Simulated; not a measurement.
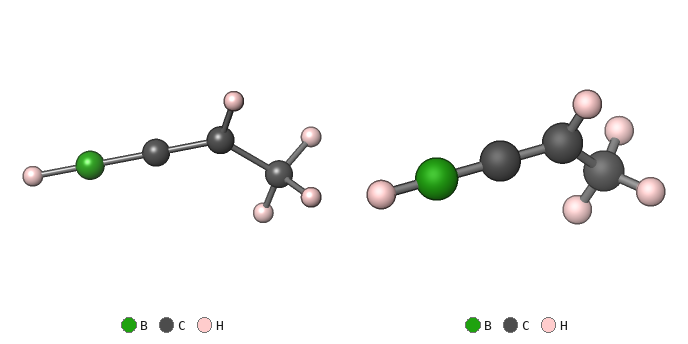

The same structure drawn twice, from different directions.

The geometry was computed by an optimisation with PBE-D4/def2-SVP. No frequency run is at hand to confirm it as a minimum.

**What is the molecular formula?**

C3H5B, 9 atoms: 3 carbon, 5 hydrogen and 1 boron.

**Which point group does it belong to?**

Cs.

**Count the bonded pairs by element.**

4 C–H, 2 C–C, 1 C–B, 1 B–H. Sticks follow a distance rule.

**How many sets of symmetry-equivalent atoms are there?**

8: 1 B, 1 C, 1 C, 1 C, 1 H, 1 H, 2 H, 1 H.

The calculation behind this (9 atoms in its input) took 6 s on 2 threads of AMD EPYC 9B45. The host was shared, and the program was a development build.
